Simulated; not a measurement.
Ligand exchange: C2H3F3 + CH4O2Sn → CHF3O + C2H6OSn

Gas-phase species: C2H3F3 (1,1,1-trifluoroethane) `CC(F)(F)F`, singlet; CH4O2Sn `C[O][Sn][OH]`, singlet; CHF3O `OC(F)(F)F`, singlet; C2H6OSn `C[O][Sn][CH3]`, singlet. The partners trade CH3 for OH: C–CH3 and Sn–OH bonds give way to C–OH and Sn–CH3.

Shapes, held fixed at every level: PBE0-D4/def2-TZVP. Flexible molecules stand in one conformer, not always the lowest. Programs: an electronic-structure code. The zero-point and thermal change to 298 K, harmonic and unscaled (PBE0-D4/def2-TZVP), is -2.9 kJ/mol.

```tsv
level	kind	ΔH(298 K) (kJ/mol)	less CCSD(T)/def2-TZVPP
HF/def2-SVP	Hartree–Fock	+84.7	-22.6
SPW92/def2-TZVPP	LDA	+102.8	-4.5
PBE-D4/def2-TZVPP	GGA	+110.4	+3.1
B3LYP-D4/def2-TZVPP	global hybrid	+115.5	+8.2
BHLYP-D4/def2-TZVPP	global hybrid	+110.8	+3.5
PBE0-D4/def2-TZVPP	global hybrid	+104.1	-3.2
CCSD/def2-TZVPP	coupled cluster or CI	+106.9	-0.4
CCSD(T)/def2-TZVPP	coupled cluster or CI	+107.3	0.0
```

The highest level, CCSD(T)/def2-TZVPP, gives ΔH(298 K) = +107.3 kJ/mol; the levels span +84.7 to +115.5. The column of differences is taken from that level and isn't an error. No measured value is set beside it here. For atoms past krypton def2 sets carry core potentials with scalar relativity. Outer-core shells of Sn are correlated, in sets that cover them unevenly.

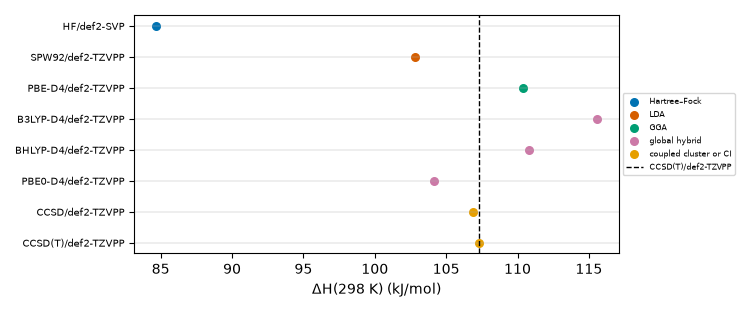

The values of the table, level by level.

Run times: 32 timed runs behind this (inputs of 6 to 10 atoms) needed 0.7 s to 2 min of wall time each (median 3 s), on 2 threads of AMD EPYC 7R13 (where recorded), plus one NVIDIA H100 GPU for 3 of the runs. Some hosts and some GPUs were shared, so the times are rough. The program was a development build.
